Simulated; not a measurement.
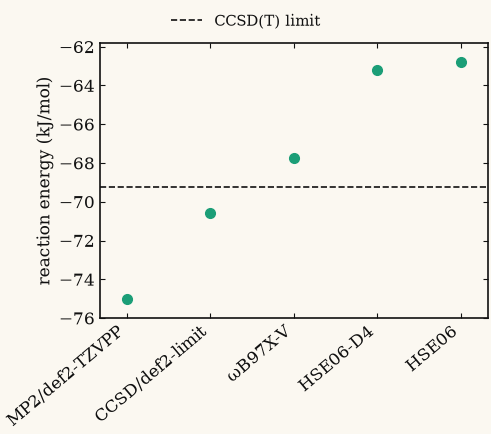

Electronic reaction energy of AlBSiH₆O (OB[SiH2][AlH2]) + H₂S (S) → AlSiH₅S ([AlH2][SiH2]S) + BH₃O (BO) (SMILES in brackets) at several levels (functionals in def2-TZVPP unless a basis is named), isolated molecules at PBE0-D4 triple-zeta geometries, minima by their frequencies, no zero-point or thermal terms. The line is frozen-core CCSD(T) at the basis limit (MP2 extrapolated from triple and quadruple zeta, plus CCSD(T) less MP2 in a smaller set). No dispersion term is added to HSE06. The distance of MP2/def2-TZVPP to the limit includes basis error.

Q: Which level comes closest to the line (CCSD(T) limit), and which misses most?

A: Closest CCSD/def2-limit (−70.6 kJ/mol), against −69.3 kJ/mol; farthest HSE06 (−62.8 kJ/mol).

Q: Give the values.

A:
| level | kJ/mol | less CCSD(T) limit |
| --- | --- | --- |
| MP2/def2-TZVPP | −75.0 | −5.8 |
| CCSD/def2-limit | −70.6 | −1.3 |
| ωB97X-V | −67.7 | 1.5 |
| HSE06-D4 | −63.2 | 6.0 |
| HSE06 | −62.8 | 6.5 |
| CCSD(T) limit | −69.3 | 0.0 |

Known limits of this run: one conformer of each flexible molecule.
